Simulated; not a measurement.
**AlF₂HO: density, localisation and related maps**

Input

```
crystal:
  periodic: [false, false, false]
  atoms:
    - { symbol: Al, position_ang: [0.0, 0.0, 0.0] }
    - { symbol: O, position_ang: [0.0, 0.0, 1.78] }
    - { symbol: H, position_ang: [-0.9095, -0.2814, 2.1171] }
    - { symbol: F, position_ang: [1.4635, 0.0, -0.845] }
    - { symbol: F, position_ang: [-1.4635, 0.0, -0.845] }
basis:
  gaussian: { orbitals: "6-31G*" }
hamiltonian:
  xc: b3lyp
relax:
  f_tol: 0.02
  max_steps: 40
output:
  orbitals: {}
```

Run with:

```sh
dft run input.yaml --threads 1 --pin off --max-ram 2048MiB --backend cpu --events-out ev --progress --plain --runs-dir out
```

The fields are those of the run's last geometry, not of the input's.

Computed with RKS B3LYP/6-31G* in the program.

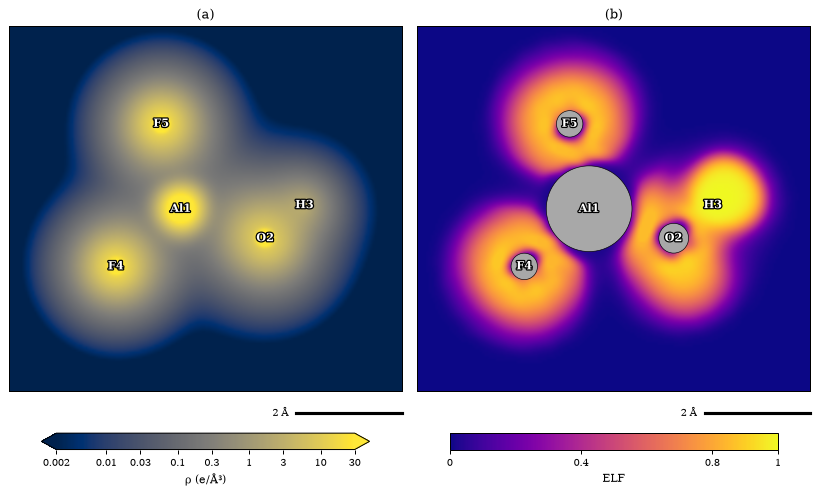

Figure 1. (a) total electron density; (b) ELF on the molecular plane. Grey discs cover the atomic cores in the ELF map.

Question: Interpret the plot.

Answer:
- The plane passes through Al, O, H and F nuclei.
- Al–F (1.64 Å): ρ at the midpoint is about 0.88 e/Å³; the ELF peaks at about 0.85 in the valence shell of F, 0.6 Å from its nucleus, and is about 0.35 at the midpoint.
- Al–O (1.69 Å): ρ at the midpoint is about 0.86 e/Å³; the ELF peaks at about 0.85 in the valence shell of O, 0.6 Å from its nucleus, and is about 0.30 at the midpoint.
- O–H (0.97 Å): ρ is about 3.6 e/Å³ halfway; the ELF climbs to about 1 towards the hydrogen, as it does in any bond to H; an ordinary covalent bond to hydrogen.
- The ELF also peaks beside F4, O2 and F5, away from the bonds: lone-pair regions.

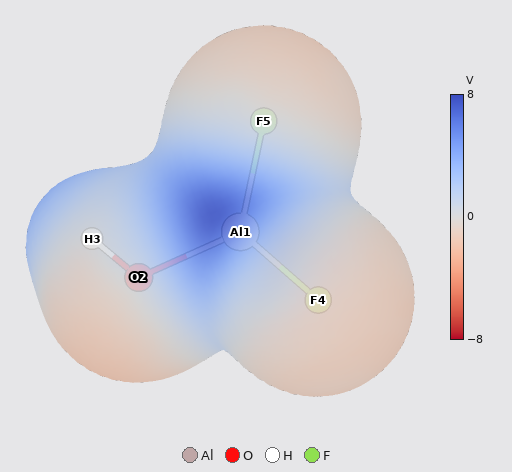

Figure 2. The electrostatic potential painted on the density surface at 0.004 e/bohr³, seen at a tilt; red is negative and blue positive.

Question: Which sites attract a positive test charge, and which a negative one?

Answer: A positive charge is drawn to the negative regions and a negative charge to the positive ones. The most negative region (about −1.6 V) lies over O2, the most positive (about +7.2 V) over Al1. O2 is a likely acceptor of a hydrogen bond.

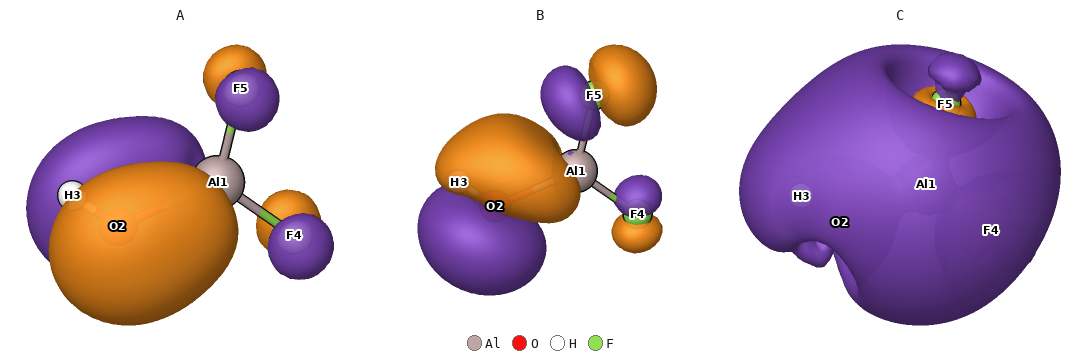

Figure 3. Three frontier orbitals at ±0.06 Å⁻³ᐟ² (orange and purple are the two phases), in no order.

Question: Order the three orbitals by energy and name them.

Answer: B is the HOMO−1 (−9.62 eV). By Hirshfeld shares it lies mainly on O2 (about 75 %) and F5 (about 10 %); it is symmetric in the molecular plane (an in-plane orbital: σ, lone-pair or in-plane π type); largely a lone pair of O2. A is the HOMO (−9.13 eV). By Hirshfeld shares it lies mainly on O2 (about 80 %); it changes sign across the molecular plane (π type). C is the LUMO (−1.27 eV). It lies mainly on Al1 (about 65 %), O2 (about 10 %), F5 (about 10 %), F4 (about 10 %) and H3 (about 5 %); it is symmetric in the molecular plane (an in-plane orbital: σ, lone-pair or in-plane π type).

Question: What is the HOMO–LUMO gap?

Answer: 7.86 eV between the orbital energies.

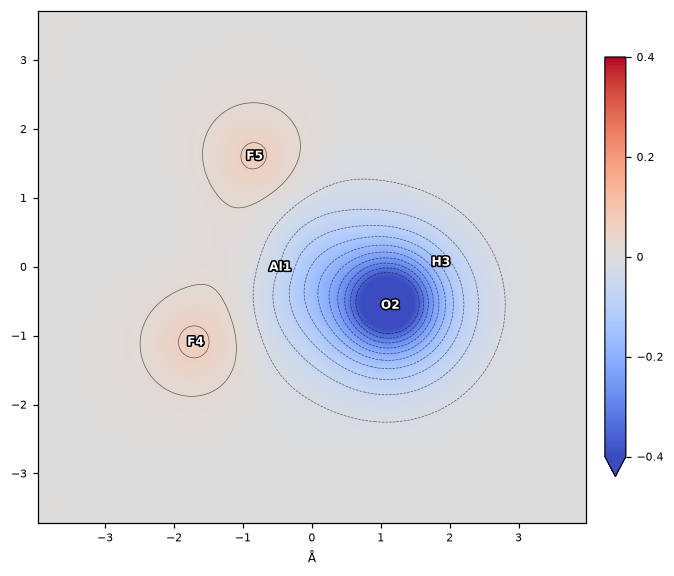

Figure 4. The HOMO on a plane 0.8 Å above the molecular plane (values in Å⁻³ᐟ²; the overall sign is arbitrary).

Question: Describe this orbital and give its energy.

Answer: Its weight (Hirshfeld) is mainly on O2 (about 80 %); it changes sign across the molecular plane (π type). Its energy is −9.13 eV.

The B3LYP/6-31G* relaxation behind this (5 atoms in its input) took 16 s on one thread of Arm Neoverse V2, with a peak memory of 0.13 GiB. The host was shared with other jobs. The program was a development build.
